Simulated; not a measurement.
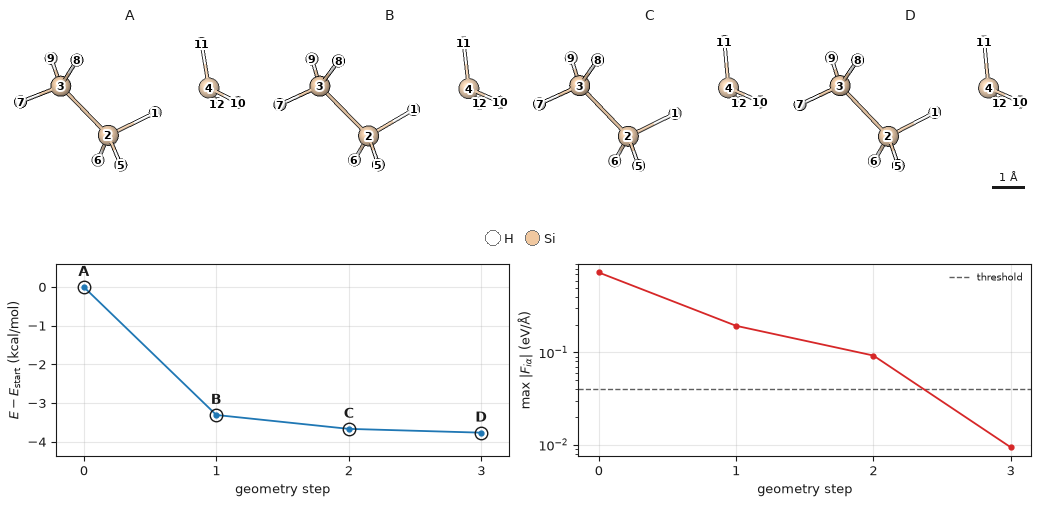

Frames of a constrained relaxation of Si3H9 (multiplicity 2), marked on the history of the run. The picture is a ball-and-stick view, seen at a tilt.

The reaction that was planned forms H1–Si4 and breaks H1–Si2 (atoms numbered from 1 in input order).

Method: UKS PBE0-D4/def2-SVP.

Input file:
```yaml
crystal:
  periodic: [false, false, false]
  atoms:
    - {symbol: H, position_ang: [-0.409000, 0.217200, -0.818400]}
    - {symbol: Si, position_ang: [0.838100, 0.988800, 0.109300]}
    - {symbol: Si, position_ang: [1.283800, -0.186400, 2.019800]}
    - {symbol: Si, position_ang: [-1.821900, -0.623100, -1.900900]}
    - {symbol: H, position_ang: [0.308900, 2.342000, 0.289700]}
    - {symbol: H, position_ang: [1.936200, 1.102400, -0.853000]}
    - {symbol: H, position_ang: [2.267400, 0.411300, 2.931500]}
    - {symbol: H, position_ang: [0.066100, -0.372500, 2.817800]}
    - {symbol: H, position_ang: [1.795400, -1.525600, 1.706000]}
    - {symbol: H, position_ang: [-2.922900, 0.323200, -1.880900]}
    - {symbol: H, position_ang: [-2.108300, -1.866600, -1.205900]}
    - {symbol: H, position_ang: [-1.233800, -0.810800, -3.215100]}
basis:
  gaussian: {orbitals: def2-SVP}
magnetization: {spin_polarized: true, initial_magnetization: 1}
hamiltonian: {xc: pbe0, dispersion: d4}
relax: {f_tol: 0.04, max_steps: 150, escape_saddle: false, constraints: [{distance: [0, 3]}, {distance: [0, 1]}]}
```

Run as
```bash
dft run in.yaml --threads 8 --pin off --events-out ev --progress --plain --max-ram 19148MiB
```

Q: What happens along the run?

A: The atom that moves furthest after the best rigid fit is H6 (0.12 Å). Largest moves by element: H 0.12 Å, Si 0.03 Å. Some distances before and after: Si2–Si3 2.287 → 2.339 Å, Si4–H10 1.452 → 1.494 Å, Si2–H5 1.464 → 1.497 Å, Si3–H7 1.468 → 1.496 Å. Bond angles that change, for instance: H1–Si2–H5 102.5° → 106.8°, Si3–Si2–H5 116.3° → 112.2°, H10–Si4–H11 113.7° → 110.6°. The energy falls by 3.76 kcal/mol in 3 geometry steps. The largest force component left free by the constraints goes from 0.74 to 0.0094 eV/Å. From step 0 to 1: H atoms move most (0.12 Å), energy −3.31 kcal/mol. From step 1 to 2: H1 moves most (0.14 Å), energy −0.36 kcal/mol. From step 2 to 3: H1 moves most (0.04 Å), energy −0.10 kcal/mol.

```
step  E − E(0), kcal/mol  largest force component, eV/Å
   0                0.00                         0.7356
   1               -3.31                         0.1946
   2               -3.66                         0.0927
   3               -3.76                         0.0094
```

Cost: the PBE0-D4/def2-SVP run behind this (12 atoms in its input) took 6.5 s of wall time on 8 threads of Arm Neoverse V1. The host was shared with other jobs. The program was a development build.
